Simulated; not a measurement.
## SiC: single-point calculation

The run: single-point calculation of SiC (2 atoms in the cell). Method and program: DFT, PBEsol, PAW with the program's default frozen-core files, scalar-relativistic, no spin polarisation.

Its volume is 0.94 times that of the source entry. It belongs to a series of runs on one base structure; here: volume scaled by 0.94, PAW files. Figures and captions count atoms from 1; the log counts them from 0 in places.

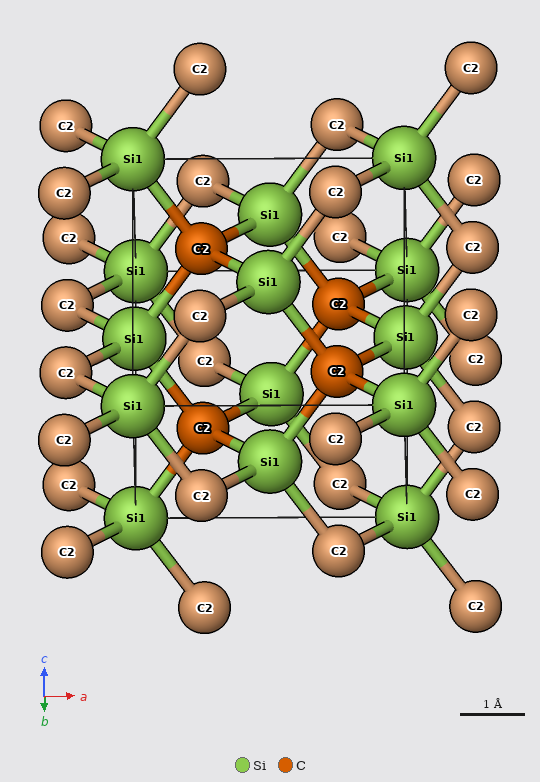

Fig. 1: The structure (ball-and-stick view of the cell 4 times as large as that of the calculation, set on its symmetry axes, seen at an oblique angle; neighbours outside the cell are drawn fainter; atoms are numbered from 1 in the order of the input). An atom can appear more than once, as a periodic image. Near neighbours in the periodic cell (some may lie outside the picture): Si has 4 C at 1.85 Å; C has 4 Si at 1.85 Å.

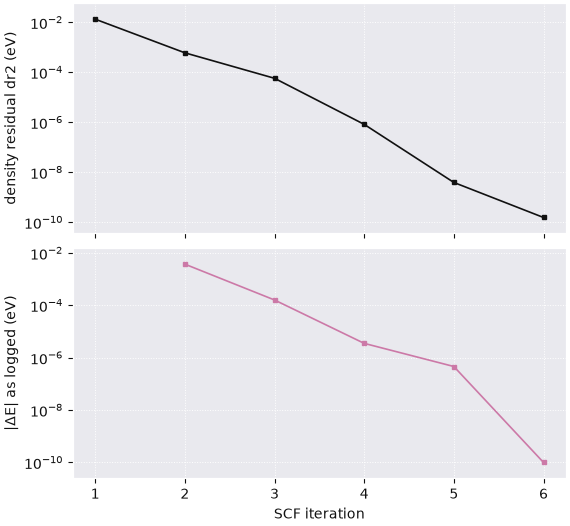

Fig. 2: Convergence of the self-consistent field: density residual dr2 and size of the energy change against the SCF iteration. The residual falls at every step.

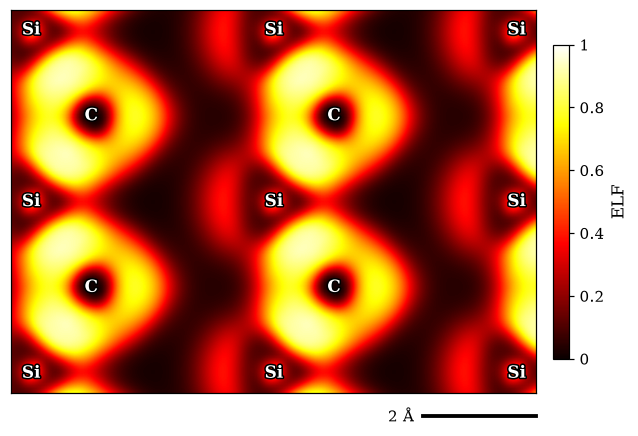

Fig. 3: ELF on the (110) plane of the conventional cell. Si–C (1.85 Å): the ELF peaks at about 0.95 between the atoms (a covalent bond). In a PAW calculation such maps are meaningful between the atoms, not at the nuclei.

The input that produced these results follows, with the program's output.

## The input
```yaml
crystal:
  lattice:
    - [0.0, 2.133932189, 2.133932189]
    - [2.133932189, 0.0, 2.133932189]
    - [2.133932189, 2.133932189, 0.0]
  atoms:
    - { symbol: Si, position: [0.0, 0.0, 0.0] }
    - { symbol: C, position: [0.25, 0.25, 0.25] }
kpoints:
  mp_grid: { grid: [15, 15, 15] }
scf:
  occupations: { method: fermi_dirac, width: 0.1 }
hamiltonian:
  xc: pbesol
  pseudopotentials: { kind: paw }
output:
  forces: true
  stress: true
  eigenvalues: true
  populations: true
  write_density: true
  write_potential: true
  elf: true
  volumetric_format: npy
```

Command:
```bash
dft run input.yaml --threads 1 --pin off --max-ram 2048MiB --backend cpu --events-out ev --progress --plain --runs-dir out
```

## The program's output
```
Engine: dft, aarch64-unknown-linux-gnu
Pseudopotentials: kind: paw
Pseudopotential: Si, paw, valence charge 4, recommended cutoff 420 eV (normal), Si.paw
Pseudopotential: C, paw, valence charge 4, recommended cutoff 420 eV (normal), C.paw
Functional definition: PBEsol
  exchange = pbesol_x
  correlation = pbesol_c
Crystal: 2 atoms, lattice volume = 19.434 Å³
Basis set: ecut = 420 eV, 339 PW (Γ), exchange–correlation on 48×48×48 points (8 copies of the dense FFT grid, shifted against one another)
Bands: 8, of which v1, the nominal top of the filled ones, is band 4 counted from 1 (3 counted from 0)
Symmetry: 24 space group operations
Space group: F-43m (ITA 216), of the structure as read, at distance tolerance 2.7e-5 Å
k-points: 120 of 3375 (time reversal used)
Non-local potential: Si, projectors of the file, l = 0: 2, l = 1: 2, l = 2: 2
Non-local potential: C, projectors of the file, l = 0: 2, l = 1: 2, l = 2: 1
PAW form: soft (Blöchl's): semilocal exchange-correlation on the pseudo side does not see the compensation charge
PAW frozen core: Si, regenerated for the run's functional, and the local potential with it (the file was generated under x = pbe(κ = 0.804, μ = 0.2195149727645171), c = pbe(β = 0.06672455060314922))
PAW frozen core: C, regenerated for the run's functional, and the local potential with it (the file was generated under x = pbe(κ = 0.804, μ = 0.2195149727645171), c = pbe(β = 0.06672455060314922))
PAW one-centre angular grid: Si, 110 points (default); XC on 64 Gauss nodes
PAW one-centre angular grid: C, 110 points (default); XC on 64 Gauss nodes
Initial density: superposition of atomic densities (neutral atoms: chi_scale 0, normalization atom), corrected by the library's trained network
Initial wavefunctions: pseudopotential atomic-orbital guess
Functional: x = pbesol(κ = 0.804, μ = 0.12345679012345678), c = pbesol(β = 0.046)
SCF iter   1: F=—  HF=-868.653172 eV  |F-HF|=—  |Δ(HF+E_count)|=         —  Δρ=7.73e-3  dr2=1.34e-2  ethr=1.77e-3  ⟨swp⟩=5.7  Hψ=7865  notcnv=0
preconditioner: auto → none  [insulator: Δε(μ)=1.144 eV  Ē_g=14.530 eV  σ=0.100 eV  W_gap=0.99  n_scr=0 (ndim 8)  ℏωp=23.8 eV  f_vac=0.000  D(μ)=0.00/eV (n_scr^D=0)  ε∞_Penn≈3.7]
SCF iter   2: F=—  HF=-868.649405 eV  |F-HF|=—  |Δ(HF+E_count)|=   3.77e-3  Δρ=2.07e-3  dr2=6.03e-4  ethr=1.67e-4  ⟨swp⟩=1.7  Hψ=2108  notcnv=0
SCF iter   3: F=—  HF=-868.649244 eV  |F-HF|=—  |Δ(HF+E_count)|=   1.61e-4  Δρ=7.33e-4  dr2=5.76e-5  ethr=7.54e-6  ⟨swp⟩=2.7  Hψ=1432  notcnv=0
SCF iter   4: F=—  HF=-868.649248 eV  |F-HF|=—  |Δ(HF+E_count)|=   3.54e-6  Δρ=1.00e-4  dr2=8.24e-7  ethr=7.20e-7  ⟨swp⟩=2.0  Hψ=1419  notcnv=0
iter 5 did not close the SCF: its close was put off for the readings that it lacked (scf_convergence_deferred on its scf_iter line)
SCF iter   5: F=-868.649248 eV  HF=-868.649248 eV  |F-HF|=1.32e-9  |Δ(HF+E_count)|=   4.62e-7  Δρ=4.75e-6  dr2=3.89e-9  ethr=1.03e-8  ⟨swp⟩=2.0  Hψ=1356  notcnv=0
SCF iter   6: F=-868.649248 eV  HF=-868.649248 eV  |F-HF|=1.72e-11  |Δ(HF+E_count)|=  9.94e-11  Δρ=1.19e-6  dr2=1.54e-10  ethr=4.86e-11  ⟨swp⟩=4.7  Hψ=4449  notcnv=0
SCF 1 converged in 6 iterations: F = -868.649248 eV  dr2 = 1.54e-10
  greatest PAW one-centre occupation: 0.651 electrons in one spin orbital (limit 2), on the C atom at site 1 (counted from 0), in its partial waves of l = 0
SCF converged after 6 iterations
Free energy (F): -868.649248 eV
Harris-Foulkes:  -868.649248 eV  (|F-HF|=1.72e-11)
Internal energy: -868.649215 eV  (E = F + TS)
E sigma→0 (E₀):  -868.649231 eV
Entropy (-TS):   -0.000033 eV (-0.017 meV/atom)
Fermi energy:    10.929453 eV
--- Per-component energies (eV) ---
  E_band       = 33.204241
  E_kinetic    = 138.764340
  E_local      = -100.036873  (includes V_loc(G=0)·N_el)
  E_nonlocal   = 52.864902
  E_hartree    = 30.942352
  E_xc         = -105.784712
  E_vxc        = -110.636744  (∫ρ·V_xc dr)
  E_paw        = -594.653598  (= ΣΔE_a)
  E_vpaw       = -9.636048  (= ΣTr[D̂ρ^β])
  E_aug_tail   = 0.000015  (compensation charges beyond the density's cutoff)
  E_ewald      = -290.798302
  E_core_change = 0.052661  (= ΣΔE_core)
  E_smearing   = -0.000033  (= −TS)
  E_closure    = 0.000000  (closes the sum)
  Σ components = -868.649248   (vs F -868.649248, Δ=0.00e0)
--- Forces (eV/Å), atoms counted from 1 ---
  atom   1  Si     0.00000000     0.00000000     0.00000000
  atom   2  C     -0.00000000     0.00000000    -0.00000000
  max |Σ_I F_I| component: 1.11e-16 eV/Å
--- Stress (GPa, compression-positive) ---
       15.455582      -0.000000       0.000000
       -0.000000      15.455582       0.000000
        0.000000       0.000000      15.455582
  P = ⅓ Tr σ = 15.4556 GPa (154.556 kbar)
--- Band table (eV; the first three rows and the last of 120) ---
  k-point 0: bands = ["-5.6979", "10.2268", "10.2268", "10.2268", "17.1232", "17.9132", "17.9132", "17.9132"]
  k-point 1: bands = ["-5.6062", "9.7394", "10.1631", "10.1631", "17.2639", "18.0308", "18.0344", "18.0344"]
  k-point 2: bands = ["-5.3325", "8.5385", "9.9962", "9.9962", "17.1877", "18.3125", "18.3125", "18.6769"]
  k-point 119: bands = ["-0.1156", "3.0713", "4.6790", "5.6236", "15.3323", "19.4700", "20.4915", "20.8265"]
--- Löwdin populations: 2 sites ---
  site symbol       q [e]
     0     Si      2.9211
     1      C      4.9995
  spilling = 0.009927 (of n_electrons = 8.000000)
```

## File populations.tsv
```
# site	symbol	l	j	q
# orbitals = lowdin
# n_electrons = 8.000000
# spilling = 0.009927
0	Si	0_3S	-	0.874860
0	Si	1_3P	-	2.046212
1	C	0_2S	-	1.133589
1	C	1_2P	-	3.865921
```

## File v_z.tsv
```
# z_ang	v_es[eV]	v_tot[eV]
# format = dft-planar-average/11
# xc	pbesol
# density_cutoff_ev	1680
# datasets	Si=:simpson_from_first_knot:soft:shift=-540422	C=:simpson_from_first_knot:soft:shift=-124771
# lattice	0.000000000	2.133932189	2.133932189
# lattice	2.133932189	0.000000000	2.133932189
# lattice	2.133932189	2.133932189	0.000000000
# sites	2
# site	14	0.000000000	0.000000000	0.000000000
# site	6	1.066966094	1.066966094	1.066966094
0.000000	-4.380152e0	-1.771683e1
0.125743	-5.258579e0	-1.897140e1
0.251486	-5.924526e0	-1.985064e1
0.377229	-6.185050e0	-2.015417e1
0.502973	-5.888616e0	-1.972626e1
0.628716	-4.925282e0	-1.848748e1
0.754459	-3.250536e0	-1.646685e1
0.880202	-9.995034e-1	-1.385207e1
1.005945	1.520678e0	-1.092936e1
1.131688	4.048311e0	-7.934471e0
1.257432	6.463718e0	-5.021272e0
1.383175	8.559868e0	-2.437575e0
1.508918	1.004040e1	-5.071602e-1
1.634661	1.075071e1	5.693481e-1
1.760404	1.079938e1	8.782928e-1
1.886147	1.034958e1	5.910632e-1
2.011891	9.396065e0	-3.126930e-1
2.137634	7.863234e0	-1.913633e0
2.263377	5.846023e0	-4.108749e0
2.389120	3.612549e0	-6.684081e0
2.514863	1.427436e0	-9.417720e0
2.640606	-5.245254e-1	-1.204255e1
2.766350	-2.139608e0	-1.433497e1
2.892093	-3.384056e0	-1.620022e1
```

## Results in brief

| quantity | value |
| --- | --- |
| outcome | converged |
| space group (tolerance 0.01 Å) | F-43m (216) |
| electrons treated | 8 |
| free energy | −868.6492 eV |
| Fermi energy | 10.929 eV |
| pressure | 15.46 GPa |
| largest force (length of the vector) | under 0.001 eV/Å |
| hardware | 1 thread of Arm Neoverse V2, 112 GiB of memory available, shared host |
| wall time | 3.1 s |
| peak memory | 0.29 GiB |

The cell is under a pressure of 15.5 GPa at this level, so it is not at its equilibrium volume.
